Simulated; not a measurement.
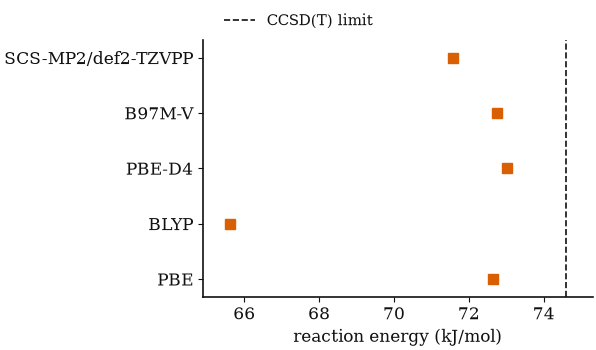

Electronic reaction energy of C₂H₅AlBrF (C[CH2][Al]([F])[Br]) + NH₃ (N) → C₂H₇AlFN (C[CH2][Al]([NH2])[F]) + HBr (Br) (SMILES in brackets) at several levels (functionals in def2-TZVPP unless a basis is named), isolated molecules at PBE0-D4 triple-zeta geometries, minima by their frequencies, no zero-point or thermal terms. The line is frozen-core CCSD(T) at the basis limit (MP2 extrapolated from triple and quadruple zeta, plus CCSD(T) less MP2 in a smaller set). No dispersion term is added to BLYP and PBE. The distance of SCS-MP2/def2-TZVPP to the limit includes basis error.

Question: What range do the values span, the line included?

Answer: From 65.6 kJ/mol (BLYP) to 74.6 kJ/mol (CCSD(T) limit).

Question: Give the values.

Answer:
```
             level  kJ/mol  less CCSD(T) limit
SCS-MP2/def2-TZVPP    71.6                −3.0
            B97M-V    72.8                −1.8
            PBE-D4    73.0                −1.6
              BLYP    65.6                −9.0
               PBE    72.6                −1.9
     CCSD(T) limit    74.6                 0.0
```

Note: no scalar relativity up to krypton; outer-core shells are correlated without core-valence functions, which makes the correlated values less sure; one conformer of each flexible molecule.
